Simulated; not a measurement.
**C4H12N2Si: density, localisation and related maps**

```xyz
19

C     2.7710   -0.2921   -0.3823
N     1.3273   -0.3391   -0.3188
C     0.8226   -1.6764   -0.1241
Si    0.4792    1.1280   -0.6663
N    -1.0984    0.8853    0.0005
C    -1.5218    0.0477    1.0961
C    -2.1524    1.7518   -0.4780
H     3.2275   -0.5582    0.5799
H     3.1597   -0.9851   -1.1400
H     3.1016    0.7183   -0.6393
H     1.0256   -2.0600    0.8854
H    -0.2517   -1.7143   -0.2979
H     1.3005   -2.3647   -0.8333
H    -2.2232   -0.7367    0.7795
H    -0.6662   -0.4271    1.5739
H    -2.0351    0.6530    1.8545
H    -2.9661    1.1806   -0.9436
H    -1.7577    2.4414   -1.2295
H    -2.5844    2.3435    0.3397
```

Geometry: PBE0-D4/def2-TZVP.

Method: RKS PBE0-D4/def2-TZVPP.

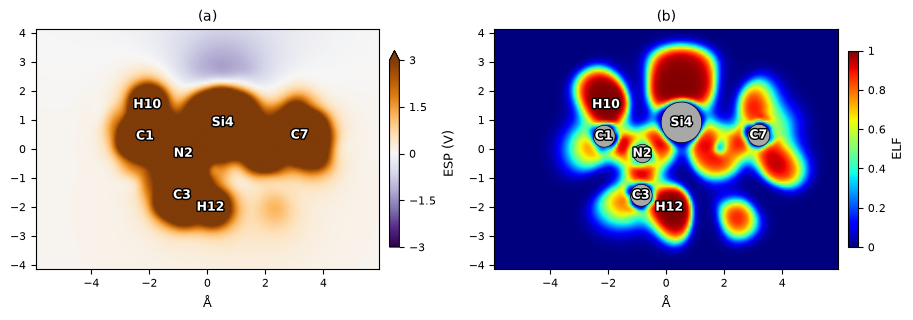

Figure 1. (a) electrostatic potential; (b) electron localisation function on the plane of atoms C1, N2 and C3. Grey discs cover the atomic cores in the ELF map.

What do the fields say about this system?

The plane passes through C, N, Si and H nuclei.
C–N (1.44 Å): the ELF peaks at about 0.90 between the atoms (a shared electron pair).
Si–N (1.73 Å): the ELF peaks at about 0.90 between the atoms; a polar covalent bond.
C–H (1.09 Å): the ELF climbs to about 1 towards the hydrogen, as it does in any bond to H; an ordinary covalent bond to hydrogen.
The ELF also peaks beside Si4, away from the bonds: lone-pair regions.
In this plane, outside the dense part of the molecule, the potential is most negative (−1.3 V) near Si4.

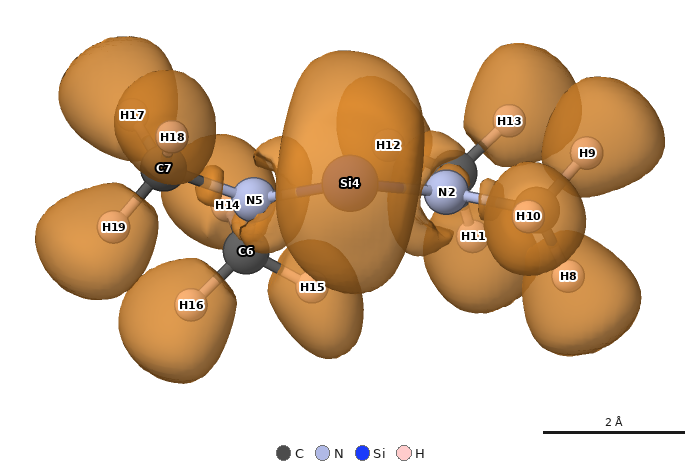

Figure 2. Isosurface of the electron localisation function at 0.85 (orange), seen from one side. Only the valence region is drawn (cores and ρ < 0.01 e/Å³ removed).

What do the ELF domains correspond to?

The ELF exceeds this value in four regions between bonded C–N atoms (shared pairs), two regions between bonded N–Si atoms (shared pairs), twelve regions around hydrogen nuclei and one lobe on Si, pointing away from the bonds (lone pairs).

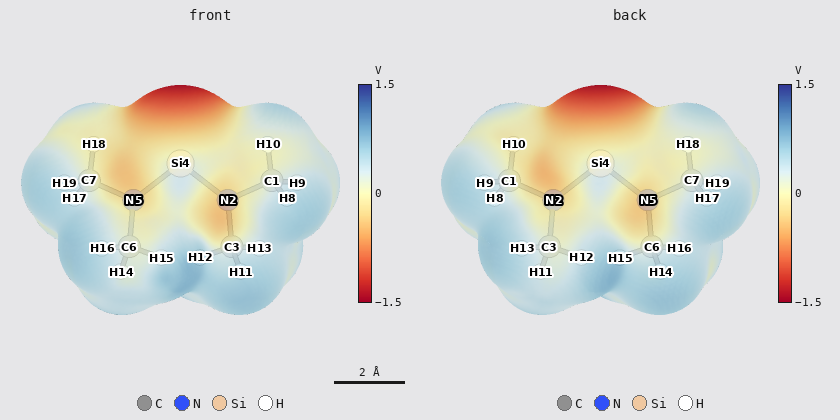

Figure 3. The electrostatic potential painted on the density surface at 0.002 e/bohr³, seen from the front and from behind; red is negative and blue positive.

Where is the surface potential most negative and most positive?

The most negative region (about −1.4 V) lies over Si4, the most positive (about +0.8 V) over H12 and H15.

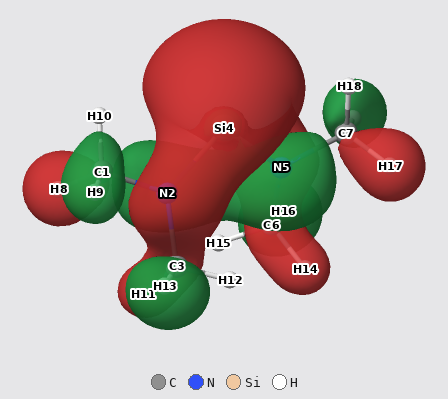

Figure 4. The HOMO−1 at ±0.06 Å⁻³ᐟ² (green and red are the two phases), seen at an oblique angle.

Describe this orbital and give its energy.

It lies mainly on Si4 (about 35 %), N2 (about 20 %) and N5 (about 20 %). Its energy is −6.68 eV.

Timing: the PBE0-D4/def2-TZVPP single point behind this (19 atoms in its input) took 15 s (wall time) on one NVIDIA H100 GPU, with 2 threads of AMD EPYC 7R13. Command: `dft run in.yaml --threads 2 --pin off --events-out ev --progress --plain --max-ram 32768MiB --backend cuda --devices 0, --max-vram 18GiB`. The host and GPU were shared, so the time is rough. The program was a development build.
